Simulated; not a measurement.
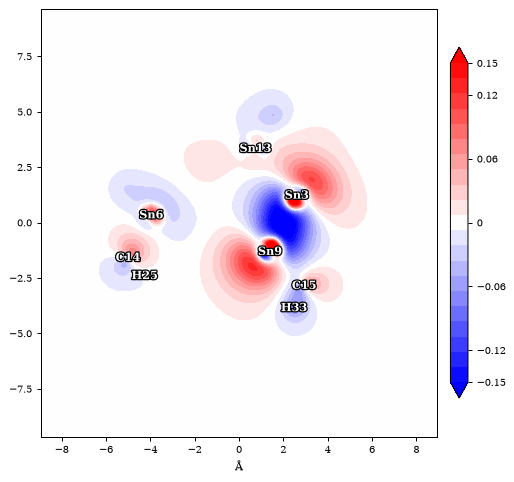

C2H28Sn13 (Sn13H24 off disc). The HOMO on the plane of atoms Sn9, C15 and H33 (values in Å⁻³ᐟ²; the overall sign is arbitrary).

Geometry: PBE-D4/def2-SVP; core potentials replace the inner electrons of Sn.

Theory: RKS PBE0-D4/def2-SVP.

```xyz
43

Sn   -5.3282    2.2068    0.3568
Sn    1.3192   -4.4186    0.3443
Sn   -1.9518   -1.0937    0.5094
Sn    1.3349    2.2068    0.5775
Sn   -1.9910    5.5274    0.3742
Sn    4.6771   -1.1640    0.4401
Sn   -3.7206    0.4052   -1.0867
Sn   -3.8849    4.0857    1.8701
Sn   -0.4435   -2.8043   -1.1414
Sn    3.1360   -2.9801    1.9359
Sn   -0.1710    3.9311   -1.0598
Sn    3.1368    0.7128   -0.9857
Sn   -0.3571    0.5721    2.1205
C     5.9337   -2.2879   -0.9537
C    -1.8044   -4.0256   -2.3419
H    -6.3717    3.0588   -0.7409
H    -6.3564    1.2978    1.4218
H     2.2227   -5.4368   -0.7399
H     0.3866   -5.4860    1.3506
H    -2.9302   -2.0721    1.5699
H     2.2607    3.1962    1.6726
H    -2.8356    6.5716   -0.7287
H    -1.0940    6.5557    1.4493
H     6.5695   -2.9932   -0.3848
H     5.2936   -2.8533   -1.6571
H     6.5756   -1.5871   -1.5209
H     5.7208   -0.2858    1.5232
H    -4.7482   -0.6899   -1.9660
H    -2.8059    1.2832   -2.2720
H    -5.0052    5.2089    2.5812
H    -3.0825    3.2704    3.1733
H    -2.4761   -3.3603   -2.9178
H    -1.2169   -4.6526   -3.0394
H    -2.4068   -4.6740   -1.6784
H     0.4869   -1.8108   -2.2254
H     2.2641   -2.1576    3.1891
H     4.2027   -4.1102    2.7185
H    -1.0388    2.9820   -2.2247
H     0.9056    4.9646   -1.9514
H     2.2316   -0.0970   -2.2265
H     4.1991    1.8263   -1.7985
H    -1.3780    1.5745    3.1064
H     0.5980   -0.4069    3.1909
```

Describe this orbital and give its energy.

Answer. It lies mainly on Sn9 (about 15 %), Sn3 (about 15 %), Sn7 (about 15 %), Sn2 (about 15 %) and Sn1 (about 10 %). Its energy is −6.69 eV.

The PBE0-D4/def2-SVP single point behind this (43 atoms in its input) took 6.5 s on one NVIDIA H100 GPU, with 2 threads of AMD EPYC 7R13. Launch command: `dft run in.yaml --threads 2 --pin off --events-out ev --progress --plain --max-ram 22528MiB --backend cuda --devices 0, --max-vram 18GiB`. The host and GPU were shared, and the program was a development build.
